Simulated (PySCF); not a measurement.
C4H11FO2Si2 (SMILES C/C(=C\O[SiH3])O[SiH2]CF)

The calculation's input:

```
{"job": {"kind": "nmr", "xc": "PBE0", "basis": "pcSseg-1"}, "charge": 0, "multiplicity": 1}
C      0.444067    -0.463785    -1.748562
C      0.274898    -0.101097    -0.310098
C      1.285289     0.008703     0.553112
O      2.567754    -0.206392     0.183956
Si     3.961950    -0.145203     1.020017
O     -0.984320     0.133525     0.151136
Si    -2.442332     0.106707    -0.555822
C     -3.561489     0.572837     0.917213
F     -4.879282     0.603208     0.503255
H      1.497700    -0.618216    -1.959225
H     -0.110015    -1.373897    -1.971836
H      0.058020     0.332051    -2.383390
H      1.103504     0.275280     1.585043
H      3.958021    -1.113118     2.119761
H      4.872722    -0.488965    -0.059096
H      4.184014     1.191447     1.577583
H     -2.800310    -1.220226    -1.062037
H     -2.571142     1.102601    -1.621821
H     -3.516348    -0.149721     1.735638
H     -3.347850     1.564939     1.322136
```

Command:

```sh
OMP_NUM_THREADS=1 python probes_run.py task.json out
```

Geometry: GFN2-xTB.

Theory: PBE0/pcSseg-1, SCF density, gas phase, non-relativistic (PySCF 2.14.0).

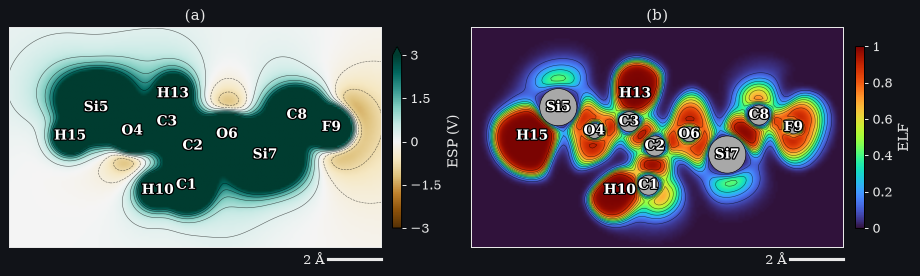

Figure 1. (a) molecular electrostatic potential; (b) ELF on the plane of atoms C3, O4 and Si5. Grey discs cover the atomic cores in the ELF map.

> Describe what can be read from this map.

Atoms in the plane: C, O, Si, F and H. C–C (1.33 Å): the ELF peaks at about 0.95 between the atoms: a short, multiple covalent bond. C–O (1.35 Å): the ELF peaks at about 0.90 between the atoms (a polar covalent bond). C–F (1.38 Å): the ELF peaks at about 0.85 between the atoms (a shared but strongly polarised pair). Si–O (1.62 Å): the ELF peaks at about 0.85 between the atoms: a polar covalent bond. C–Si (1.91 Å): the ELF peaks at about 1 between the atoms: localised, covalent bonding. The ELF also peaks beside O4, F9 and O6, away from the bonds: lone-pair regions. In this plane, outside the dense part of the molecule, the potential is most negative (−1.3 V) near F9.

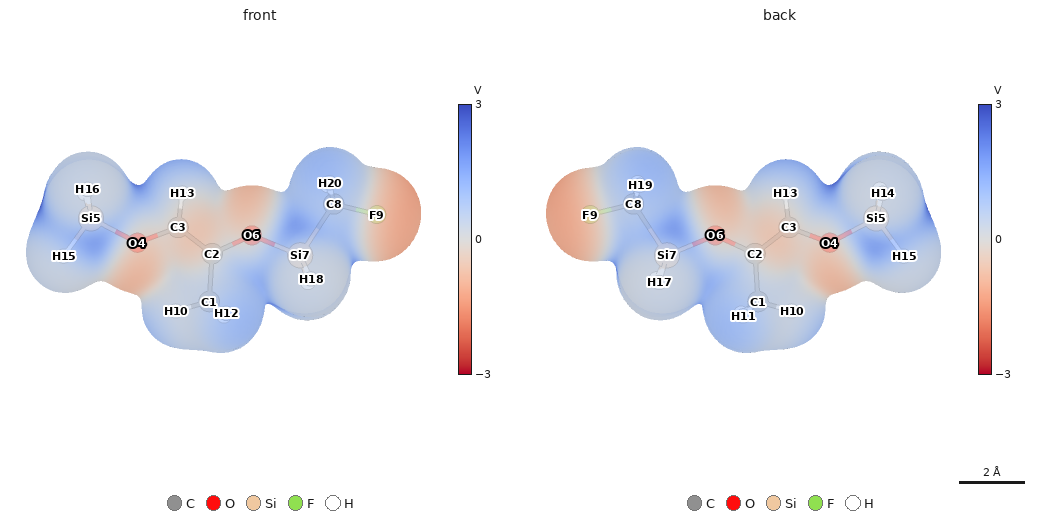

Figure 2. The electrostatic potential painted on the density surface at 0.004 e/bohr³, seen from the front and from behind; red is negative and blue positive.

> Describe the electrostatic potential map.

The most negative region (about −1.2 V, or −28 kcal/mol for a unit charge) lies over F9, the most positive (about +2.6 V, or +60 kcal/mol for a unit charge) over Si5.

The PBE0/pcSseg-1 NMR shielding run behind this (20 atoms in its input) needed 48 s (wall time) on one thread of Arm Neoverse V2, with a peak memory of 0.99 GiB. The host was shared with other jobs, which can slow a run.
